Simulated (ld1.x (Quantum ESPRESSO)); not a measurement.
**A TM potential for I, from input to tests**

Do these settings give a usable potential? It is generated, then checked for transferability, scattering, ghosts and hardness.

Method: ld1.x (Quantum ESPRESSO) 7.5, PBE, scalar-relativistic.

**1. The design**

Typed settings, in words:

| Property | Result |
| --- | --- |
| element | iodine (I, Z = 53) |
| type | norm-conserving Troullier–Martins (Kleinman–Bylander form) |
| frozen core | [Kr] |
| valence charge | 17 |
| reference configuration | 4d10 5s2 5p5 |
| partial waves | 5s (bound): rc 1.65 bohr; 5p (bound): rc 1.90 bohr; 4d (bound): rc 0.85 bohr |
| local potential | all-electron potential smoothed inside 0.80 bohr (lloc = -1) |
| core correction | not asked for |

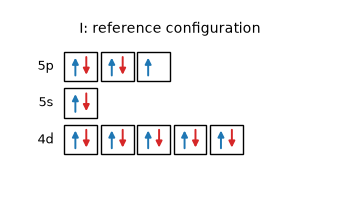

The outer shells as boxes. The arrows follow Hund's rule for the drawing; the calculation itself is spin-unpolarised.

**2. Generating the potential**

I.in

```
 &input
   title='I', zed=53., rel=1, dft='PBE', iswitch=3,
   config='[Kr] 4d10 5s2 5p5',
   nld=3, rlderiv=2.05, eminld=-6.0, emaxld=5.0, deld=0.02
 /
 &inputp
   pseudotype=2, tm=.true., lloc=-1, rcloc=0.80,
   nlcc=.false.,
   file_pseudopw='I.UPF', file_wfcaegen='ae.wfc', file_wfcncgen='nc.wfc', file_beta='beta', file_chi='chi'
 /
3
5S  1  0   2.00   0.00  1.65  1.65  0.0
5P  2  1   5.00   0.00  1.90  1.90  0.0
4D  3  2  10.00   0.00  0.85  0.85  0.0
 &test
   configts(1)='4d10 5s2 5p5'
 /
```

Command:

```bash
$ ld1.x < I.in > I.out
```

The output, I.out (without the banner and most projector matrices):

```text
     Program LD1 v.7.5
     --------------------------- All-electron run ----------------------------

     I
     scalar relativistic calculation

     atomic number is 53.00
     dft =PBE   lsd =0 sic =0 latt =0  beta=0.20 tr2=1.0E-14
     Exchange-correlation= PBE
                           (   1   4   3   4   0   0   0)
     mesh =1247 r(mesh) =  99.95380 a.u. xmin = -7.00 dx = 0.01250
     1 Ry =  13.60569312 eV, c = 137.03599908

     n l     nl                  e(Ry)          e(Ha)          e(eV)
     1 0     1S 1( 2.00)     -2424.3583     -1212.1792    -32985.0753
     2 0     2S 1( 2.00)      -374.5694      -187.2847     -5096.2757
     2 1     2P 1( 6.00)      -336.1798      -168.0899     -4573.9590
     3 0     3S 1( 2.00)       -75.5998       -37.7999     -1028.5883
     3 1     3P 1( 6.00)       -63.1611       -31.5805      -859.3504
     4 0     4S 1( 2.00)       -13.2735        -6.6367      -180.5947
     4 1     4P 1( 6.00)        -9.3762        -4.6881      -127.5694
     3 2     3D 1(10.00)       -44.5378       -22.2689      -605.9680
     4 2     4D 1(10.00)        -3.6954        -1.8477       -50.2791
     5 0     5S 1( 2.00)        -1.2794        -0.6397       -17.4072
     5 1     5P 1( 5.00)        -0.5208        -0.2604        -7.0858

     final scf error:  6.9E-15 reached in  24 iterations

     Etot =  -14232.800439 Ry,   -7116.400219 Ha, -193647.115053 eV

     Ekin =   14939.887313 Ry,    7469.943657 Ha,  203267.522078 eV
     Encl =  -34438.631382 Ry,  -17219.315691 Ha, -468561.450163 eV
     Eh   =    5627.968328 Ry,    2813.984164 Ha,   76572.409982 eV
     Exc  =    -362.024698 Ry,    -181.012349 Ha,   -4925.596949 eV

     normalization and overlap integrals

     s(1S/1S) =  1.000000  <r> =   0.0272  <r2> =    0.0010  r(max) =   0.0175
     s(2S/2S) =  1.000000  <r> =   0.1172  <r2> =    0.0162  r(max) =   0.0995
     s(2P/2P) =  1.000000  <r> =   0.1025  <r2> =    0.0128  r(max) =   0.0794
     s(3S/3S) =  1.000000  <r> =   0.3141  <r2> =    0.1127  r(max) =   0.2843
     s(3P/3P) =  1.000000  <r> =   0.3121  <r2> =    0.1130  r(max) =   0.2807
     s(4S/4S) =  1.000000  <r> =   0.7400  <r2> =    0.6185  r(max) =   0.6820
     s(4P/4P) =  1.000000  <r> =   0.7920  <r2> =    0.7147  r(max) =   0.7169
     s(3D/3D) =  1.000000  <r> =   0.2886  <r2> =    0.0986  r(max) =   0.2327
     s(4D/4D) =  1.000000  <r> =   0.9213  <r2> =    0.9944  r(max) =   0.7825
     s(5S/5S) =  1.000000  <r> =   1.9657  <r2> =    4.3827  r(max) =   1.6984
     s(5P/5P) =  1.000000  <r> =   2.4752  <r2> =    7.0926  r(max) =   2.0233

     ------------------------ End of All-electron run ------------------------

     --------------------- Generating NC pseudopotential ---------------------

      Generating local potential from pseudized AE potential:
      Matching radius rcloc =   0.8000

      Local pseudo, rcloc= 0.802 Estimated cut-off energy=    38.28 Ry

      Wfc   5S  rcut= 1.657  Using Troullier-Martins method

      Wfc   5P  rcut= 1.877  Using Troullier-Martins method

      Wfc   4D  rcut= 0.843  Using Troullier-Martins method

     ------------------- End of pseudopotential generation -------------------

     [... the all-electron block is printed once more ...]


     Computing logarithmic derivative in   2.06159
     Computing logarithmic derivative in   2.06159
     Computing the partial wave expansion
     R is outside the sphere for l=    0 j= 0.00
     R is outside the sphere for l=    1 j= 0.00
     R is outside the sphere for l=    2 j= 0.00

     ---------------------- Testing the pseudopotential ----------------------

     I
     scalar relativistic calculation

     atomic number is 53.00   valence charge is 17.00
     dft =PBE   lsd =0 sic =0 latt =0  beta=0.20 tr2=1.0E-14
     mesh =1247 r(mesh) =  99.95380 xmin = -7.00 dx = 0.01250

     n l     nl             e AE (Ry)        e PS (Ry)    De AE-PS (Ry)
     3 2     4D   1(10.00)       -3.69545       -3.69540       -0.00005
     1 0     5S   1( 2.00)       -1.27940       -1.27941        0.00001
     2 1     5P   1( 5.00)       -0.52079       -0.52079        0.00000

     eps = 7.0E-15  iter = 24

     Etot =  -14232.800439 Ry,   -7116.400219 Ha, -193647.115053 eV
     Etotps =  -219.129263 Ry,    -109.564631 Ha,   -2981.405504 eV

     Ekin =     144.036143 Ry,      72.018071 Ha,    1959.711556 eV
     Encl =    -556.648347 Ry,    -278.324173 Ha,   -7573.586581 eV
     Ehrt =     183.576779 Ry,      91.788390 Ha,    2497.689321 eV
     Ecxc =     -21.783120 Ry,     -10.891560 Ha,    -296.374441 eV
     Epseu=      31.689282 Ry,      15.844641 Ha,     431.154641 eV

     ---------------------- End of pseudopotential test ----------------------
```

It took 3.2 s on 1 thread of Neoverse-V1, shared host. (Generation and the later configuration tests together.)

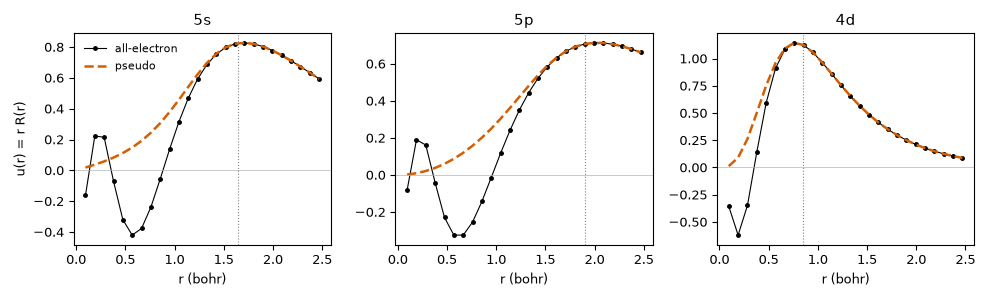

Bound waves of the atom and their pseudo partners (5s, 5p, 4d), with the matching radii dotted. The curves join 26 sampled radii, too few to resolve the innermost nodes.

**3. Configuration tests**

I.test.in

```
 &input
   title='I', zed=53., rel=1, dft='PBE', iswitch=2,
   config='[Kr] 4d10 5s2 5p5'
 /
 &test
   file_pseudo='I.UPF', nconf=8,
   configts(1)='4d10 5s2 5p5',
   configts(2)='4d10 5s2 5p4',
   configts(3)='4d10 5s2 5p3',
   configts(4)='4d10 5s2 5p2',
   configts(5)='4d10 5s1 5p5',
   configts(6)='4d10 5s2 5p4.5',
   configts(7)='4d10 5s2 5p1',
   configts(8)='4d9 5s2 5p5'
 /
```

Command:

```bash
$ ld1.x < I.test.in > I.test.out
```

I.test.out, the pseudopotential blocks, each with the warnings that came before it:

```text
     ---------------------- Testing the pseudopotential ----------------------

     I
     scalar relativistic calculation

     atomic number is 53.00   valence charge is 17.00
     dft =PBE   lsd =0 sic =0 latt =0  beta=0.20 tr2=1.0E-14
     mesh =1247 r(mesh) =  99.95380 xmin = -7.00 dx = 0.01250

     n l     nl             e AE (Ry)        e PS (Ry)    De AE-PS (Ry)
     3 2     4D   1(10.00)       -3.69545       -3.69540       -0.00005
     1 0     5S   1( 2.00)       -1.27940       -1.27941        0.00001
     2 1     5P   1( 5.00)       -0.52079       -0.52079        0.00000

     eps = 1.5E-15  iter = 15

     Etot =  -14232.800439 Ry,   -7116.400219 Ha, -193647.115053 eV
     Etotps =  -219.129263 Ry,    -109.564631 Ha,   -2981.405504 eV

     Ekin =     144.036143 Ry,      72.018071 Ha,    1959.711556 eV
     Encl =    -556.648347 Ry,    -278.324173 Ha,   -7573.586581 eV
     Ehrt =     183.576779 Ry,      91.788390 Ha,    2497.689321 eV
     Ecxc =     -21.783120 Ry,     -10.891560 Ha,    -296.374441 eV
     Epseu=      31.689282 Ry,      15.844641 Ha,     431.154641 eV

     ---------------------- End of pseudopotential test ----------------------

     ---------------------- Testing the pseudopotential ----------------------

     I
     scalar relativistic calculation

     atomic number is 53.00   valence charge is 17.00
     dft =PBE   lsd =0 sic =0 latt =0  beta=0.20 tr2=1.0E-14
     mesh =1247 r(mesh) =  99.95380 xmin = -7.00 dx = 0.01250

     n l     nl             e AE (Ry)        e PS (Ry)    De AE-PS (Ry)
     3 2     4D   1(10.00)       -4.39627       -4.39538       -0.00090
     1 0     5S   1( 2.00)       -1.92933       -1.92925       -0.00008
     2 1     5P   1( 4.00)       -1.12812       -1.12817        0.00005

     eps = 2.5E-15  iter = 19

     Etot =  -14231.982320 Ry,   -7115.991160 Ha, -193635.983973 eV
     Etotps =  -218.310915 Ry,    -109.155457 Ha,   -2970.271310 eV
     dEtot_ae =       0.818119 Ry
     dEtot_ps =       0.818348 Ry,   Delta E=      -0.000229 Ry

     Ekin =     143.852964 Ry,      71.926482 Ha,    1957.219286 eV
     Encl =    -544.739490 Ry,    -272.369745 Ha,   -7411.558327 eV
     Ehrt =     172.370553 Ry,      86.185276 Ha,    2345.220841 eV
     Ecxc =     -21.205127 Ry,     -10.602563 Ha,    -288.510446 eV
     Epseu=      31.410185 Ry,      15.705092 Ha,     427.357336 eV

     ---------------------- End of pseudopotential test ----------------------

     ---------------------- Testing the pseudopotential ----------------------

     I
     scalar relativistic calculation

     atomic number is 53.00   valence charge is 17.00
     dft =PBE   lsd =0 sic =0 latt =0  beta=0.20 tr2=1.0E-14
     mesh =1247 r(mesh) =  99.95380 xmin = -7.00 dx = 0.01250

     n l     nl             e AE (Ry)        e PS (Ry)    De AE-PS (Ry)
     3 2     4D   1(10.00)       -5.18798       -5.18534       -0.00264
     1 0     5S   1( 2.00)       -2.64620       -2.64580       -0.00040
     2 1     5P   1( 3.00)       -1.79929       -1.79988        0.00059

     eps = 2.6E-16  iter = 24

     Etot =  -14230.523651 Ry,   -7115.261826 Ha, -193616.137782 eV
     Etotps =  -216.851585 Ry,    -108.425792 Ha,   -2950.416118 eV
     dEtot_ae =       2.276787 Ry
     dEtot_ps =       2.277678 Ry,   Delta E=      -0.000890 Ry

     Ekin =     143.626128 Ry,      71.813064 Ha,    1954.133028 eV
     Encl =    -531.327826 Ry,    -265.663913 Ha,   -7229.083342 eV
     Ehrt =     160.486856 Ry,      80.243428 Ha,    2183.534908 eV
     Ecxc =     -20.551868 Ry,     -10.275934 Ha,    -279.622410 eV
     Epseu=      30.915125 Ry,      15.457562 Ha,     420.621697 eV

     ---------------------- End of pseudopotential test ----------------------

     ---------------------- Testing the pseudopotential ----------------------

     I
     scalar relativistic calculation

     atomic number is 53.00   valence charge is 17.00
     dft =PBE   lsd =0 sic =0 latt =0  beta=0.20 tr2=1.0E-14
     mesh =1247 r(mesh) =  99.95380 xmin = -7.00 dx = 0.01250

     n l     nl             e AE (Ry)        e PS (Ry)    De AE-PS (Ry)
     3 2     4D   1(10.00)       -6.05451       -6.04941       -0.00510  !
     1 0     5S   1( 2.00)       -3.41498       -3.41376       -0.00122
     2 1     5P   1( 2.00)       -2.52054       -2.52259        0.00205

     eps = 7.4E-15  iter = 31

     Etot =  -14228.368071 Ry,   -7114.184035 Ha, -193586.809613 eV
     Etotps =  -214.694185 Ry,    -107.347093 Ha,   -2921.063202 eV
     dEtot_ae =       4.432368 Ry
     dEtot_ps =       4.435077 Ry,   Delta E=      -0.002709 Ry

     Ekin =     143.392193 Ry,      71.696097 Ha,    1950.950175 eV
     Encl =    -516.700288 Ry,    -258.350144 Ha,   -7030.065549 eV
     Ehrt =     148.285480 Ry,      74.142740 Ha,    2017.526738 eV
     Ecxc =     -19.849743 Ry,      -9.924871 Ha,    -270.069511 eV
     Epseu=      30.178172 Ry,      15.089086 Ha,     410.594945 eV

     ---------------------- End of pseudopotential test ----------------------

     ---------------------- Testing the pseudopotential ----------------------

     I
     scalar relativistic calculation

     atomic number is 53.00   valence charge is 17.00
     dft =PBE   lsd =0 sic =0 latt =0  beta=0.20 tr2=1.0E-14
     mesh =1247 r(mesh) =  99.95380 xmin = -7.00 dx = 0.01250

     n l     nl             e AE (Ry)        e PS (Ry)    De AE-PS (Ry)
     3 2     4D   1(10.00)       -4.49403       -4.49281       -0.00123
     1 0     5S   1( 1.00)       -1.98438       -1.98292       -0.00145
     2 1     5P   1( 5.00)       -1.17158       -1.17084       -0.00073

     eps = 3.6E-15  iter = 21

     Etot =  -14231.175313 Ry,   -7115.587657 Ha, -193625.004094 eV
     Etotps =  -217.504225 Ry,    -108.752112 Ha,   -2959.295736 eV
     dEtot_ae =       1.625126 Ry
     dEtot_ps =       1.625038 Ry,   Delta E=       0.000088 Ry

     Ekin =     144.593519 Ry,      72.296760 Ha,    1967.295052 eV
     Encl =    -543.040311 Ry,    -271.520156 Ha,   -7388.439831 eV
     Ehrt =     171.086979 Ry,      85.543489 Ha,    2327.756931 eV
     Ecxc =     -21.095999 Ry,     -10.548000 Ha,    -287.025694 eV
     Epseu=      30.951588 Ry,      15.475794 Ha,     421.117805 eV

     ---------------------- End of pseudopotential test ----------------------

     ---------------------- Testing the pseudopotential ----------------------

     I
     scalar relativistic calculation

     atomic number is 53.00   valence charge is 17.00
     dft =PBE   lsd =0 sic =0 latt =0  beta=0.20 tr2=1.0E-14
     mesh =1247 r(mesh) =  99.95380 xmin = -7.00 dx = 0.01250

     n l     nl             e AE (Ry)        e PS (Ry)    De AE-PS (Ry)
     3 2     4D   1(10.00)       -4.03310       -4.03272       -0.00037
     1 0     5S   1( 2.00)       -1.59469       -1.59466       -0.00002
     2 1     5P   1( 4.50)       -0.81530       -0.81528       -0.00001

     eps = 3.6E-15  iter = 21

     Etot =  -14232.467336 Ry,   -7116.233668 Ha, -193642.582957 eV
     Etotps =  -218.796073 Ry,    -109.398036 Ha,   -2976.872222 eV
     dEtot_ae =       0.333103 Ry
     dEtot_ps =       0.333190 Ry,   Delta E=      -0.000087 Ry

     Ekin =     143.952483 Ry,      71.976241 Ha,    1958.573303 eV
     Encl =    -550.907168 Ry,    -275.453584 Ha,   -7495.473861 eV
     Ehrt =     178.088916 Ry,      89.044458 Ha,    2423.023141 eV
     Ecxc =     -21.505647 Ry,     -10.752823 Ha,    -292.599228 eV
     Epseu=      31.575343 Ry,      15.787671 Ha,     429.604423 eV

     ---------------------- End of pseudopotential test ----------------------

     BEWARE! Errors in PS-KS equations
     Warning: n=1, l=0 expected 0 nodes, found 2
     Warning: n=2, l=1 expected 0 nodes, found 1
     ---------------------- Testing the pseudopotential ----------------------

     I
     scalar relativistic calculation

     atomic number is 53.00   valence charge is 17.00
     dft =PBE   lsd =0 sic =0 latt =0  beta=0.20 tr2=1.0E-14
     mesh =1247 r(mesh) =  99.95380 xmin = -7.00 dx = 0.01250

     n l     nl             e AE (Ry)        e PS (Ry)    De AE-PS (Ry)
     3 2     4D   1(10.00)       -6.98571      -10.19560        3.20989  !
     1 0     5S   1( 2.00)       -4.22587       -5.36443        1.13856  !
     2 1     5P   1( 1.00)       -3.28265       -3.35560        0.07295  !

     eps = 1.1E-15  iter = 34

     Etot =  -14225.470376 Ry,   -7112.735188 Ha, -193547.384469 eV
     Etotps =  -210.226495 Ry,    -105.113248 Ha,   -2860.277183 eV
     dEtot_ae =       7.330063 Ry
     dEtot_ps =       8.902767 Ry,   Delta E=      -1.572705 Ry

     Ekin =     128.128093 Ry,      64.064047 Ha,    1743.271515 eV
     Encl =    -446.507382 Ry,    -223.253691 Ha,   -6075.042417 eV
     Ehrt =      99.201418 Ry,      49.600709 Ha,    1349.704053 eV
     Ecxc =     -16.828466 Ry,      -8.414233 Ha,    -228.962938 eV
     Epseu=      25.779841 Ry,      12.889920 Ha,     350.752603 eV

     ---------------------- End of pseudopotential test ----------------------

     BEWARE! Errors in PS-KS equations
     Warning: n=3, l=2 expected 0 nodes, found 1
     ---------------------- Testing the pseudopotential ----------------------

     I
     scalar relativistic calculation

     atomic number is 53.00   valence charge is 17.00
     dft =PBE   lsd =0 sic =0 latt =0  beta=0.20 tr2=1.0E-14
     mesh =1247 r(mesh) =  99.95380 xmin = -7.00 dx = 0.01250

     n l     nl             e AE (Ry)        e PS (Ry)    De AE-PS (Ry)
     3 2     4D   1( 9.00)       -4.89422       -0.08105       -4.81318  !
     1 0     5S   1( 2.00)       -2.08844       -2.42429        0.33585  !
     2 1     5P   1( 5.00)       -1.23376       -0.00056       -1.23320  !

     eps = 3.9E-15  iter = 33

     Etot =  -14228.519390 Ry,   -7114.259695 Ha, -193588.868420 eV
     Etotps =    -5.580778 Ry,      -2.790389 Ha,     -75.930359 eV
     dEtot_ae =       4.281049 Ry
     dEtot_ps =     213.548484 Ry,   Delta E=    -209.267436 Ry

     Ekin =      -5.580778 Ry,      -2.790389 Ha,     -75.930359 eV
     Encl =       0.000000 Ry,       0.000000 Ha,       0.000000 eV
     Ehrt =       0.000000 Ry,       0.000000 Ha,       0.000000 eV
     Ecxc =       0.000000 Ry,       0.000000 Ha,       0.000000 eV

     ---------------------- End of pseudopotential test ----------------------
```

2 tests gave no usable energy difference (4d10 5s2 5p1; 4d9 5s2 5p5).

The tests as a table, with energies relative to 4d10 5s2 5p5. The frozen-core shift comes from a second all-electron run, not shown, with the core orbitals held at their reference shape; it is that run's ΔE less the relaxed one.

```tsv
valence configuration	charge	ΔE all-electron (eV)	error AE − PS (meV)	frozen-core shift (meV)
4d10 5s2 5p4	+1	11.131	-3.1	+2.3
4d10 5s2 5p3	+2	30.977	-12	+7.1
4d10 5s2 5p2	+3	60.305	-37	+16
4d10 5s1 5p5	+1	22.111	+1.2	+3.1
4d10 5s2 5p4.5	+0.5	4.532	-1.2	+0.9
```

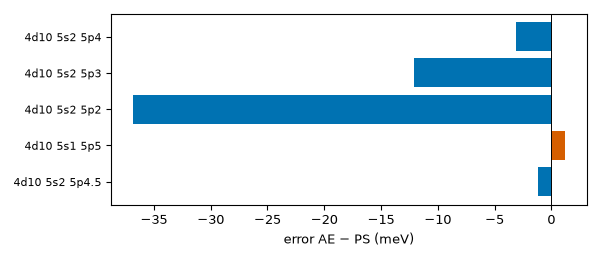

Error of the potential in each test configuration.

**4. Does it scatter like the atom?**

Taken from the files of the generation run. The phase is arctan(r·u′/u) with u = r·R, unwrapped, with energies in Ry. A pole is an energy at which the radial function vanishes at the test radius. The pseudo phase is shifted by a multiple of π to meet the all-electron one at the reference energy. Levels narrower than the energy grid can be missing from the poles. The last column is the largest difference on the grid between −1 and +1 Ry.

```tsv
channel	radius (bohr)	reference (Ry)	poles AE	poles PS	window around the reference with phases within 0.05 rad (Ry)	largest difference near zero (rad)
s	2.06	-1.28	1.52	-1.84, 1.72	above -1.6	0.012
p	2.06	-0.52	3.41	2.72	below 2.8	0.016
d	2.06	-3.70	-3.56	-3.56	the whole range	0.006
```

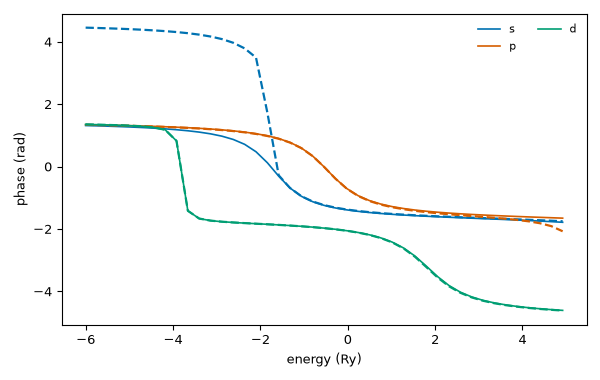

Phases by channel: all-electron solid, pseudo dashed.

**5. Cutoff and ghost test in a Bessel basis**

A separate test, outside the generator: the pseudo-atom's Hamiltonian at the reference potential is diagonalised in spherical Bessel functions j_l(qr) that vanish at 20 bohr, with q² up to the cutoff.

All-electron valence levels (Ry): 5s -1.2794, 5p -0.5208, 4d -3.6955. The lowest levels of each channel (Ry) by cutoff; the last column sums, over occupied levels, occupation times the distance from the level at 400 Ry. A positive value at high cutoff is not a bound level.

| cutoff (Ry) | s #1 | s #2 | s #3 | p #1 | p #2 | d #1 | f #1 | Σ f·Δε (mRy) |
| --- | --- | --- | --- | --- | --- | --- | --- | --- |
| 8 | -3.7164 | -1.1585 | -0.0261 | -0.5121 | 0.0270 | -0.1492 | 0.1154 | 35746.9 |
| 15 | -13.0289 | -1.2654 | -0.0376 | -0.5183 | 0.0270 | -0.7441 | 0.1154 | 29553.7 |
| 25 | -25.4468 | -1.2715 | -0.0379 | -3.6689 | -0.5190 | -1.7504 | 0.1154 | 19474.7 |
| 40 | -35.7507 | -1.2790 | -0.0379 | -10.7973 | -0.5207 | -2.9077 | 0.1154 | 7877.8 |
| 55 | -39.8198 | -1.2792 | -0.0384 | -15.0978 | -0.5208 | -3.4043 | 0.1154 | 2912.0 |
| 70 | -41.7870 | -1.2793 | -0.0396 | -17.5169 | -0.5208 | -3.5924 | 0.1154 | 1030.6 |
| 100 | -43.3805 | -1.2794 | -0.3602 | -19.8632 | -0.5208 | -3.6813 | 0.1154 | 140.9 |
| 140 | -43.9166 | -1.4667 | -1.2794 | -20.6145 | -0.5208 | -3.6940 | 0.1154 | 14.3 |
| 160 | -43.9749 | -1.6616 | -1.2794 | -20.7429 | -0.5208 | -3.6948 | 0.1154 | 6.4 |
| 200 | -44.0129 | -1.8115 | -1.2794 | -20.8076 | -0.5208 | -3.6953 | 0.1154 | 1.5 |
| 230 | -44.0180 | -1.8361 | -1.2794 | -20.8199 | -0.5208 | -3.6953 | 0.1154 | 0.9 |
| 300 | -44.0202 | -1.8483 | -1.2794 | -20.8241 | -0.5208 | -3.6953 | 0.1154 | 0.7 |
| 400 | -44.0203 | -1.8491 | -1.2794 | -20.8244 | -0.5208 | -3.6954 | 0.1154 | 0.0 |

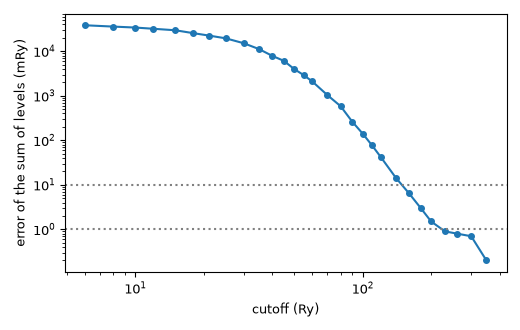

Occupation-weighted error of the valence levels against the cutoff; the dotted lines mark 10 and 1 mRy.

The sum stays within 10 mRy from 160 Ry and within 1 mRy from 230 Ry. The sum leaves out empty levels, which can need more. Ghost test: ghost states, bound below the all-electron valence or empty levels of the same l: s at -598.9 eV, p at -283.3 eV, s at -25.2 eV.

**6. Summary of results**

```
                                                quantity                                             value
               cutoffs for 10 and 1 mRy, occupied levels                                 160 Ry and 230 Ry
                                            bound ghosts  s at -598.93 eV, p at -283.33 eV, s at -25.16 eV
                            largest test error (AE − PS)      -37 meV, for 4d10 5s2 5p2 (2 tests unsolved)
largest phase difference near zero energy, channels read                                         0.016 rad
```

It has a bound ghost (s, p), a state that the atom doesn't have, and that rules the file out. The worst unpolarised test, 4d10 5s2 5p2, is off by 37 meV on 60.3 eV; by total energies transferability rates as fair where solved. That test lies far up in energy; among those under 40 eV, nearer to bonding, the largest error is 12 meV. Of the tests 2 gave no usable energy difference, which is a warning in itself. The potential is very hard: the looser tolerance needs 160 Ry. The slowest occupied level is 4d: taken alone it needs 160 Ry to come within 1 mRy, against 40 Ry for 5s. Near zero energy the phases of the channels with partial waves agree within 0.016 rad. The pseudo curves have a pole with no partner nearby in the atom's: s at -1.84 Ry.
